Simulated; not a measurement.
# FH5SeSi2: molecular dynamics

Purpose: to follow the molecule's vibrations and see whether its bonds hold. The start is relaxed first. Runs: 250 steps of 1 fs at constant energy, with velocities drawn for 300 K; 250 steps of 0.25 fs under a Langevin thermostat at 500 K. SMILES of the start: F[SiH2][Se][SiH3].

All numbers below are computed with an electronic-structure code (RKS PBE0-D4/def2-SVP).

## Step 1: The structure to begin with

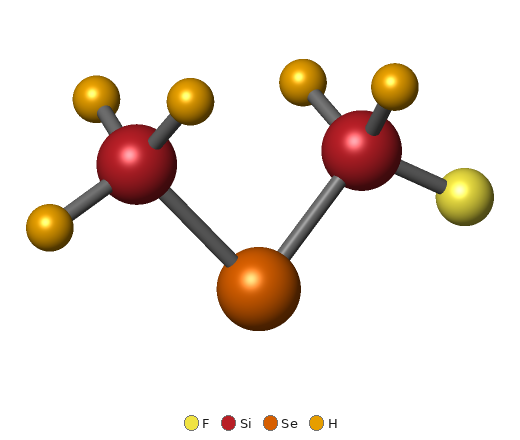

Start, viewed from a free direction; fluorine yellow, silicon red, selenium orange, hydrogen amber.

As a file:

```xyz
9

F    -1.8317    2.5268    0.4234
Si   -0.6399    1.4452    0.2294
Se   -1.5606   -0.6234   -0.1148
Si    0.6347   -1.5191   -0.2518
H     0.1941    1.8100   -0.9452
H     0.1944    1.4530    1.4424
H     1.3167   -1.2866    1.0098
H     1.3260   -0.8916   -1.3723
H     0.4550   -2.9606   -0.4379
```

## Step 2: Relaxing the start

The input, input.yaml:

```yaml
crystal:
  periodic: [false, false, false]
  atoms:
    - { symbol: F, position_ang: [-1.8317, 2.5268, 0.4234] }
    - { symbol: Si, position_ang: [-0.6399, 1.4452, 0.2294] }
    - { symbol: Se, position_ang: [-1.5606, -0.6234, -0.1148] }
    - { symbol: Si, position_ang: [0.6347, -1.5191, -0.2518] }
    - { symbol: H, position_ang: [0.1941, 1.81, -0.9452] }
    - { symbol: H, position_ang: [0.1944, 1.453, 1.4424] }
    - { symbol: H, position_ang: [1.3167, -1.2866, 1.0098] }
    - { symbol: H, position_ang: [1.326, -0.8916, -1.3723] }
    - { symbol: H, position_ang: [0.455, -2.9606, -0.4379] }
basis:
  gaussian: { orbitals: def2-SVP }
hamiltonian:
  xc: pbe0
  dispersion: d4
relax:
  f_tol: 0.02
  max_steps: 40
scf:
  lower_state_search: "off"
output:
  orbitals: {}
```

Started as:

```sh
> dft run input.yaml --threads 2 --pin off --max-ram 3072MiB --backend cpu --events-out ev --progress --plain --runs-dir out
```

The log of the run, cut to the lines that bear on the results:

```text
Warning: RAYON_NUM_THREADS=2 ignored (pool sized by the plan → 2); use --threads N
[...]
Functional definition: PBE0
[...]
1084 factors; integrals over basis functions are off by at most 6.3e-4 eV
[...]
mean field -83873.47670189 eV, -3082.2934173100 hartree, gradient 2.8e-6 eV, S^2 0.000000; 0 other end points of the search recorded, 0 dependent functions left out
[...]
reference -83873.47672807 eV, -3082.2934182723 hartree; 38, 38 occupied and 69, 69 virtual orbitals, 1084 factors
relax step   1: F+E_penalty+E_count = -83873.67818905 eV  Δ(F+E_penalty+E_count) = +0.000e0 eV  max|allowed force component| = 1.557e0 eV/Å  Δτ_max = 0.0000 Å  (14 SCF iters, accepted)
[...]
relax step   5: F+E_penalty+E_count = -83873.77744134 eV  Δ(F+E_penalty+E_count) = -1.221e-3 eV  max|allowed force component| = 8.711e-2 eV/Å  Δτ_max = 0.0127 Å  (20 SCF iters, accepted)
[...]
relax step   6: F+E_penalty+E_count = -83873.77766070 eV  Δ(F+E_penalty+E_count) = -2.194e-4 eV  max|allowed force component| = 1.364e-2 eV/Å  Δτ_max = 0.0060 Å  (13 SCF iters, accepted)
Total energy: -83873.77768677 eV, -3082.3044783004 hartree
Atom 0 at    -1.920744     2.475254     0.387691 Å, force     0.002296    -0.007420    -0.001090 eV/Å
Atom 1 at    -0.636139     1.497459     0.237950 Å, force     0.005259     0.013636     0.001788 eV/Å
Atom 2 at    -1.451836    -0.597768    -0.090474 Å, force    -0.004526    -0.002352    -0.000219 eV/Å
Atom 3 at     0.616092    -1.567841    -0.250941 Å, force     0.008561    -0.002746    -0.000758 eV/Å
Atom 4 at     0.168873     1.952527    -0.929003 Å, force    -0.002489    -0.002057    -0.000261 eV/Å
Atom 5 at     0.163629     1.575613     1.491346 Å, force    -0.003054    -0.001481     0.000201 eV/Å
Atom 6 at     1.401298    -1.364937     1.002956 Å, force    -0.000955    -0.000239     0.000696 eV/Å
Atom 7 at     1.387849    -0.998599    -1.395563 Å, force    -0.001261    -0.000036    -0.000852 eV/Å
Atom 8 at     0.359677    -3.018008    -0.470960 Å, force    -0.003830     0.002694     0.000495 eV/Å
Dipole moment:     0.418107    -0.157851    -0.024764 e Å
Checks for a lower state left out: stability, starts, cluster_reference, orbital_swaps, neighbouring_geometries, increment
```

It took 23 s on 2 threads of Arm Neoverse N1, shared host; peak memory 0.23 GiB.

The steps of the relaxation:

```tsv
step	energy from step 1 (eV)	largest force component (eV/Å)
1	0.0000	1.5575
2	-0.0890	0.2631
3	-0.0950	0.1606
4	-0.0980	0.2501
5	-0.0993	0.0871
6	-0.0995	0.0136
```

Step 1 is the start.

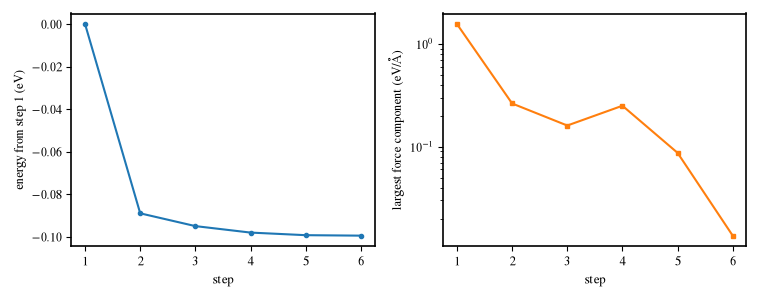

How energy and force went from step to step.

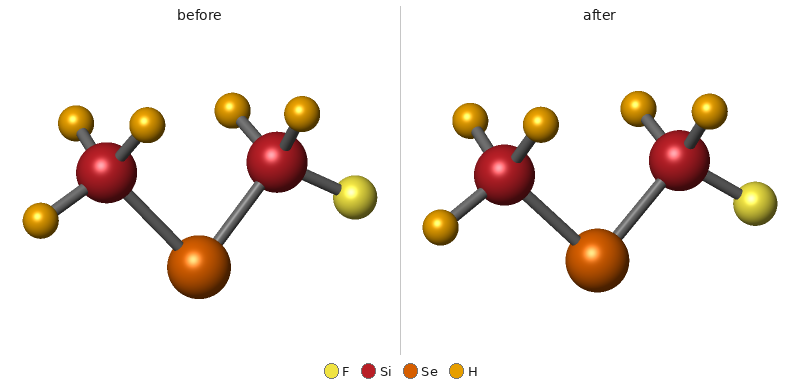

The structure before (left) and after (right), drawn at the same scale.

After: Bond lengths: F1–Si2 1.621 Å, Si2–Se3 2.272 Å, Se3–Si4 2.290 Å, Si2–H5 1.489 Å, Si2–H6 1.489 Å, Si4–H7 1.493 Å, Si4–H8 1.493 Å, Si4–H9 1.489 Å. Angles: F1–Si2–Se3 106.6°, F1–Si2–H5 108.4°, F1–Si2–H6 108.4°, Se3–Si2–H5 111.3°, Se3–Si2–H6 111.3°, H5–Si2–H6 110.7°, Si2–Se3–Si4 94.4°, Se3–Si4–H7 111.0°, Se3–Si4–H8 111.0°, Se3–Si4–H9 105.5°, H7–Si4–H8 108.7°, H7–Si4–H9 110.3°, H8–Si4–H9 110.3°.

## Step 3: Run 1

250 steps of 1 fs at constant energy, with velocities drawn for 300 K, from the relaxed start. H is given a mass of 2.014 u.

The input, input.yaml:

```yaml
crystal:
  periodic: [false, false, false]
  atoms:
    - { symbol: F, position_ang: [-1.920744, 2.475254, 0.387691] }
    - { symbol: Si, position_ang: [-0.636139, 1.497459, 0.23795] }
    - { symbol: Se, position_ang: [-1.451836, -0.597768, -0.090474] }
    - { symbol: Si, position_ang: [0.616092, -1.567841, -0.250941] }
    - { symbol: H, position_ang: [0.168873, 1.952527, -0.929003] }
    - { symbol: H, position_ang: [0.163629, 1.575613, 1.491346] }
    - { symbol: H, position_ang: [1.401298, -1.364937, 1.002956] }
    - { symbol: H, position_ang: [1.387849, -0.998599, -1.395563] }
    - { symbol: H, position_ang: [0.359677, -3.018008, -0.47096] }
basis:
  gaussian: { orbitals: def2-SVP }
hamiltonian:
  xc: pbe0
  dispersion: d4
md:
  timestep: 1.0
  n_steps: 250
  ensemble: nve
  temperature: 300.0
  initial_velocities: maxwell_boltzmann
  seed: 602862
  masses: [{ species: H, mass: 2.014 }]
scf:
  lower_state_search: "off"
```

Started as:

```sh
> dft run input.yaml --threads 2 --pin off --max-ram 3072MiB --backend cpu --events-out ev --progress --plain --runs-dir out
```

The log of the run, cut to the lines that bear on the results:

```text
Warning: RAYON_NUM_THREADS=2 ignored (pool sized by the plan → 2); use --threads N
[...]
[... 1 set-up line as earlier in the session ...]
[...]
1089 factors; integrals over basis functions are off by at most 4.4e-4 eV
[...]
mean field -83873.57811524 eV, -3082.2971441818 hartree, gradient 4.3e-6 eV, S^2 0.000000; 0 other end points of the search recorded, 0 dependent functions left out
[...]
reference -83873.57814131 eV, -3082.2971451398 hartree; 38, 38 occupied and 69, 69 virtual orbitals, 1089 factors
md step     0: t =     0.00 fs  T =   300.0 K  F+E_penalty+E_count = -83873.77766381 eV  E_kin = 0.271446 eV  conserved = -83873.50621781 eV  (14 SCF iters)
[...]
md step    17: t =    17.00 fs  T =   116.0 K  F+E_penalty+E_count = -83873.60975934 eV  E_kin = 0.104996 eV  conserved = -83873.50476370 eV  (14 SCF iters, 3 dispersion substeps)
[...]
md step    34: t =    34.00 fs  T =   153.1 K  F+E_penalty+E_count = -83873.64372068 eV  E_kin = 0.138549 eV  conserved = -83873.50517156 eV  (21 SCF iters, 3 dispersion substeps)
[...]
md step    51: t =    51.00 fs  T =   241.7 K  F+E_penalty+E_count = -83873.72456770 eV  E_kin = 0.218716 eV  conserved = -83873.50585141 eV  (21 SCF iters, 3 dispersion substeps)
[...]
md step    68: t =    68.00 fs  T =   127.2 K  F+E_penalty+E_count = -83873.62003492 eV  E_kin = 0.115126 eV  conserved = -83873.50490922 eV  (20 SCF iters, 3 dispersion substeps)
md step    69: t =    69.00 fs  T =   156.4 K  F+E_penalty+E_count = -83873.64672681 eV  E_kin = 0.141550 eV  conserved = -83873.50517664 eV  (19 SCF iters, 3 dispersion substeps)
```

## Step 4: The log goes on: dynamics from the start

Output, continued, cut to the lines that bear on the results:

```text
md step    70: t =    70.00 fs  T =   186.9 K  F+E_penalty+E_count = -83873.67453580 eV  E_kin = 0.169101 eV  conserved = -83873.50543500 eV  (19 SCF iters, 3 dispersion substeps)
[...]
md step    92: t =    92.00 fs  T =   152.8 K  F+E_penalty+E_count = -83873.64373189 eV  E_kin = 0.138295 eV  conserved = -83873.50543711 eV  (21 SCF iters, 3 dispersion substeps)
[...]
md step   114: t =   114.00 fs  T =   130.3 K  F+E_penalty+E_count = -83873.62313294 eV  E_kin = 0.117921 eV  conserved = -83873.50521223 eV  (20 SCF iters, 3 dispersion substeps)
[...]
md step   136: t =   136.00 fs  T =   111.2 K  F+E_penalty+E_count = -83873.60561144 eV  E_kin = 0.100571 eV  conserved = -83873.50504032 eV  (20 SCF iters, 3 dispersion substeps)
[...]
md step   158: t =   158.00 fs  T =   153.0 K  F+E_penalty+E_count = -83873.64348258 eV  E_kin = 0.138451 eV  conserved = -83873.50503109 eV  (20 SCF iters, 3 dispersion substeps)
md step   159: t =   159.00 fs  T =   143.4 K  F+E_penalty+E_count = -83873.63465063 eV  E_kin = 0.129707 eV  conserved = -83873.50494316 eV  (20 SCF iters, 3 dispersion substeps)
md step   160: t =   160.00 fs  T =   138.8 K  F+E_penalty+E_count = -83873.63053274 eV  E_kin = 0.125622 eV  conserved = -83873.50491094 eV  (20 SCF iters, 3 dispersion substeps)
```

## Step 5: More of the same log: dynamics from the start

The log, continued, cut to the lines that bear on the results:

```text
md step   161: t =   161.00 fs  T =   139.9 K  F+E_penalty+E_count = -83873.63159749 eV  E_kin = 0.126623 eV  conserved = -83873.50497439 eV  (20 SCF iters, 3 dispersion substeps)
[...]
md step   180: t =   180.00 fs  T =   183.6 K  F+E_penalty+E_count = -83873.67129967 eV  E_kin = 0.166125 eV  conserved = -83873.50517428 eV  (20 SCF iters, 3 dispersion substeps)
[...]
md step   199: t =   199.00 fs  T =   212.2 K  F+E_penalty+E_count = -83873.69728265 eV  E_kin = 0.192018 eV  conserved = -83873.50526479 eV  (19 SCF iters, 3 dispersion substeps)
[...]
md step   218: t =   218.00 fs  T =   167.2 K  F+E_penalty+E_count = -83873.65642886 eV  E_kin = 0.151312 eV  conserved = -83873.50511658 eV  (19 SCF iters, 3 dispersion substeps)
[...]
Atom 0 at    -1.957389     2.489516     0.498562 Å, force     0.844627    -0.654266    -0.029034 eV/Å
Atom 1 at    -0.656659     1.469648     0.438816 Å, force    -0.585285     0.369407    -0.114730 eV/Å
Atom 2 at    -1.436177    -0.572669    -0.210643 Å, force     0.006849    -0.075863     0.063908 eV/Å
Atom 3 at     0.624262    -1.600367    -0.238602 Å, force    -0.402301     0.458018    -0.875854 eV/Å
Atom 4 at     0.269034     1.922031    -0.656144 Å, force    -0.066841     0.120186     0.389778 eV/Å
Atom 5 at    -0.040270     1.424718     1.814077 Å, force    -0.077863     0.087310    -0.372995 eV/Å
Atom 6 at     1.581928    -0.867597    -1.129516 Å, force    -0.081647    -0.052334     0.022674 eV/Å
Atom 7 at     0.403576    -2.974838    -0.726716 Å, force    -0.095354    -0.215873    -0.129909 eV/Å
Atom 8 at     1.170967    -1.635013     1.090032 Å, force     0.457815    -0.036584     1.046162 eV/Å
Dipole moment:     0.461831    -0.170845     0.035739 e Å
Checks for a lower state left out: stability, starts, cluster_reference, orbital_swaps, neighbouring_geometries, increment
```

Run time: 15 min. Hardware: 2 threads of Arm Neoverse N1, shared host; peak memory 0.23 GiB.

## Step 6: The trajectory

The trajectory, every 10 steps (energies from step 0):

```tsv
time (fs)	T (K)	potential energy change (meV/atom)	total energy change (meV/atom)
0.0	300	0.0	0.00
10.0	149	15.2	0.07
20.0	197	10.4	0.03
30.0	201	10.0	0.06
40.0	172	13.0	0.07
50.0	235	6.6	0.06
60.0	105	19.7	0.10
70.0	187	11.5	0.09
80.0	208	9.4	0.09
90.0	126	17.6	0.12
100.0	193	10.9	0.10
110.0	126	17.6	0.12
120.0	188	11.3	0.13
130.0	198	10.3	0.10
140.0	105	19.8	0.16
150.0	221	8.0	0.09
160.0	139	16.3	0.15
170.0	179	12.3	0.12
180.0	184	11.8	0.12
190.0	103	19.9	0.15
200.0	219	8.3	0.10
210.0	131	17.2	0.16
220.0	183	11.9	0.12
230.0	161	14.1	0.15
240.0	120	18.2	0.15
250.0	211	9.1	0.13
```

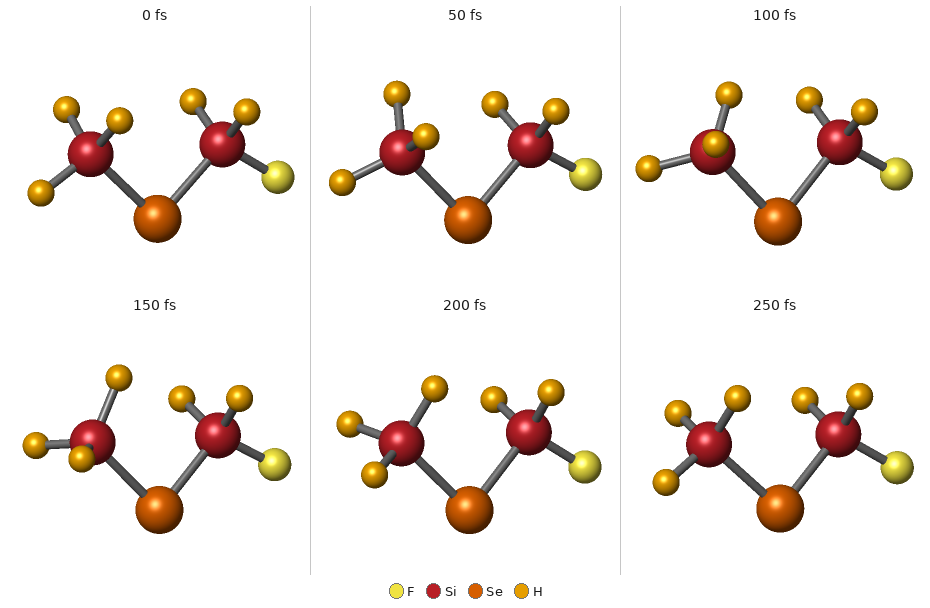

Six frames of the run, seen from a free direction. Sticks join atoms within a bonding distance in each frame.

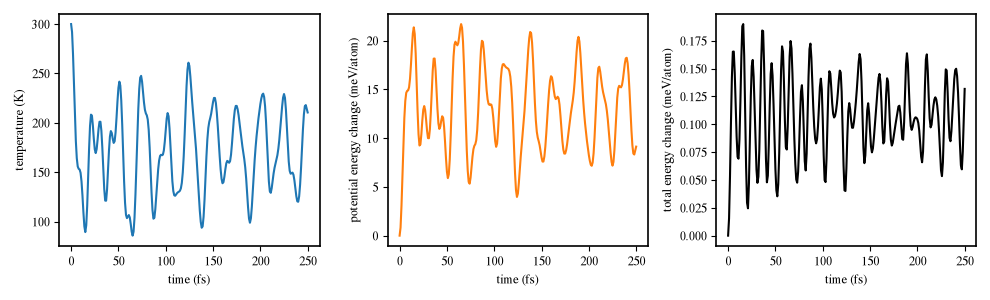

Time series of the run, each on its own scale.

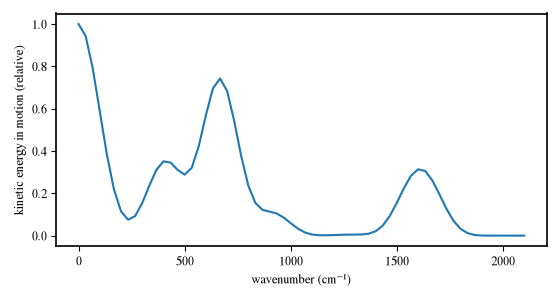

Power spectrum of the mass-weighted velocities; a run of 250 fs resolves no finer than about 270 cm⁻¹.

Maxima of the velocity power spectrum (cm⁻¹, relative height; resolution about 270 cm⁻¹): 400 (35), 670 (74), 1600 (31).

## Step 7: Snapshots as a file

Extended XYZ, with forces in eV/Å:

```xyz
9
time_fs=31.0 T=201 dE=0.0899
F    -1.915    2.484    0.430    0.985   -0.509   -0.096
Si   -0.601    1.500    0.251   -0.476   -0.137   -0.115
Se   -1.478   -0.617   -0.113    0.341    0.480    0.062
Si    0.628   -1.531   -0.240   -0.045   -0.119    0.297
H     0.260    1.892   -0.915   -0.358    0.117    0.041
H     0.317    1.548    1.440   -0.423    0.025    0.023
H     1.400   -0.985    0.935    0.009   -0.151   -0.243
H     1.343   -1.190   -1.510   -0.064   -0.001    0.064
H     0.464   -3.022   -0.120    0.031    0.294   -0.033
9
time_fs=62.0 T=104 dE=0.1778
F    -1.840    2.480    0.467   -0.134   -0.310   -0.121
Si   -0.626    1.409    0.232   -0.687    1.607    0.556
Se   -1.474   -0.600   -0.129   -0.329   -0.709   -0.075
Si    0.625   -1.492   -0.202    0.159    0.021   -0.453
H     0.053    2.018   -0.935    0.513   -0.262   -0.028
H     0.026    1.428    1.562    0.553   -0.103   -0.129
H     1.611   -0.805    0.681   -0.106    0.137    0.133
H     1.122   -1.381   -1.603    0.083   -0.035   -0.018
H     0.515   -2.909    0.171   -0.053   -0.346    0.135
9
time_fs=94.0 T=166 dE=0.1216
F    -1.875    2.497    0.485    0.896   -0.506   -0.131
Si   -0.595    1.477    0.286   -0.534   -0.341   -0.265
Se   -1.494   -0.624   -0.149    0.311    0.456    0.086
Si    0.635   -1.497   -0.227   -0.207   -0.524    0.630
H     0.267    1.829   -0.884   -0.268    0.257    0.032
H     0.305    1.467    1.474   -0.314    0.087    0.158
H     1.468   -0.495    0.512    0.159   -0.083   -0.081
H     1.198   -1.720   -1.591   -0.110    0.050   -0.002
H     0.609   -2.815    0.557    0.065    0.604   -0.427
9
time_fs=125.0 T=258 dE=0.0389
F    -1.848    2.475    0.478   -0.299    0.146    0.008
Si   -0.616    1.451    0.298    0.365   -0.167    0.180
Se   -1.485   -0.613   -0.160    0.044    0.230    0.094
Si    0.626   -1.499   -0.203   -0.044    0.650   -0.777
H     0.261    1.997   -0.780   -0.082   -0.144   -0.038
H     0.147    1.409    1.585   -0.086   -0.011   -0.098
H     1.601   -0.417    0.149   -0.021   -0.001    0.014
H     0.879   -1.940   -1.605    0.106   -0.065    0.052
H     0.780   -2.605    0.716    0.018   -0.639    0.566
9
time_fs=156.0 T=182 dE=0.1082
F    -1.844    2.436    0.463   -1.281    0.892    0.106
Si   -0.635    1.420    0.339    0.939   -0.120   -0.054
Se   -1.473   -0.586   -0.166   -0.227   -0.567   -0.212
Si    0.622   -1.500   -0.229    0.335   -0.603    0.713
H     0.183    1.926   -0.796    0.267   -0.069    0.164
H    -0.002    1.413    1.683    0.317   -0.044   -0.084
H     1.670   -0.417   -0.192   -0.203   -0.063    0.026
H     0.823   -2.306   -1.472   -0.099    0.065    0.065
H     0.804   -2.409    1.009   -0.049    0.509   -0.723
9
time_fs=188.0 T=103 dE=0.1796
F    -1.915    2.433    0.457    0.095    0.388    0.126
Si   -0.605    1.498    0.396    0.463   -1.535   -0.296
Se   -1.477   -0.599   -0.187    0.437    0.543    0.246
Si    0.628   -1.542   -0.226   -0.527    0.883   -0.891
H     0.428    1.882   -0.611   -0.391    0.309   -0.206
H     0.200    1.418    1.659   -0.503    0.160    0.137
H     1.547   -0.395   -0.543    0.087   -0.229   -0.010
H     0.643   -2.580   -1.285    0.051   -0.054   -0.089
H     0.992   -2.108    1.043    0.289   -0.465    0.984
9
time_fs=219.0 T=174 dE=0.1153
F    -1.899    2.454    0.480   -0.442    0.008   -0.050
Si   -0.654    1.424    0.388   -0.051    1.043    0.349
Se   -1.444   -0.574   -0.190   -0.338   -0.379   -0.242
Si    0.608   -1.544   -0.233    0.624   -0.720    0.682
H     0.235    2.071   -0.605    0.307   -0.269   -0.110
H    -0.104    1.422    1.762    0.340   -0.175    0.072
H     1.648   -0.683   -0.879   -0.113    0.086    0.043
H     0.425   -2.783   -1.061    0.038    0.140    0.166
H     1.115   -1.925    1.189   -0.365    0.266   -0.909
9
time_fs=250.0 T=211 dE=0.0822
F    -1.957    2.490    0.499    0.845   -0.654   -0.029
Si   -0.657    1.470    0.439   -0.585    0.369   -0.115
Se   -1.436   -0.573   -0.211    0.007   -0.076    0.064
Si    0.624   -1.600   -0.239   -0.402    0.458   -0.876
H     0.269    1.922   -0.656   -0.067    0.120    0.390
H    -0.040    1.425    1.814   -0.078    0.087   -0.373
H     1.582   -0.868   -1.129   -0.082   -0.052    0.023
H     0.404   -2.975   -0.727   -0.095   -0.216   -0.130
H     1.171   -1.635    1.090    0.458   -0.037    1.046
```

Reading of run 1. The temperature starts at 300 K and averages 174 K in the second half, where it ranges from 94 to 258 K; a mean near half the start is what vibrations about a minimum give, since they share energy equally between motion and strain. The total energy strays from its start by at most 0.19 meV/atom, 1.1 % of the mean kinetic energy, so a step of 1 fs is short enough over this time. The bonding pattern survives the run.

## Step 8: Run 2

250 steps of 0.25 fs under a Langevin thermostat at 500 K, from the relaxed start.

input.yaml, as its differences from that of step 3:

```diff
@@ -18,9 +18,9 @@
 md:
-  timestep: 1.0
+  timestep: 0.25
   n_steps: 250
-  ensemble: nve
-  temperature: 300.0
+  ensemble: nvt_langevin
+  temperature: 500.0
   initial_velocities: maxwell_boltzmann
-  seed: 602862
-  masses: [{ species: H, mass: 2.014 }]
+  seed: 786046
+  friction: 0.01
 scf:
```

Started as:

```sh
> dft run input.yaml --threads 2 --pin off --max-ram 3072MiB --backend cpu --events-out ev --progress --plain --runs-dir out
```

The log of the run, cut to the lines that bear on the results:

```text
Warning: RAYON_NUM_THREADS=2 ignored (pool sized by the plan → 2); use --threads N
[...]
[... 1 set-up line as earlier in the session ...]
[...]
1089 factors; integrals over basis functions are off by at most 4.4e-4 eV
[...]
mean field -83873.57811524 eV, -3082.2971441818 hartree, gradient 4.3e-6 eV, S^2 0.000000; 0 other end points of the search recorded, 0 dependent functions left out
[...]
reference -83873.57814131 eV, -3082.2971451398 hartree; 38, 38 occupied and 69, 69 virtual orbitals, 1089 factors
md step     0: t =     0.00 fs  T =   444.4 K  F+E_penalty+E_count = -83873.77766381 eV  E_kin = 0.517040 eV  (14 SCF iters)
[...]
md step    30: t =     7.50 fs  T =   260.0 K  F+E_penalty+E_count = -83873.54048499 eV  E_kin = 0.302515 eV  (13 SCF iters)
[...]
md step    60: t =    15.00 fs  T =   249.9 K  F+E_penalty+E_count = -83873.55946288 eV  E_kin = 0.290664 eV  (13 SCF iters)
[...]
md step    90: t =    22.50 fs  T =   332.7 K  F+E_penalty+E_count = -83873.59206720 eV  E_kin = 0.387020 eV  (13 SCF iters)
[...]
md step   119: t =    29.75 fs  T =   332.9 K  F+E_penalty+E_count = -83873.58891890 eV  E_kin = 0.387262 eV  (13 SCF iters)
md step   120: t =    30.00 fs  T =   338.6 K  F+E_penalty+E_count = -83873.59255434 eV  E_kin = 0.393926 eV  (13 SCF iters)
```

(Continued in part 2 of 2.)
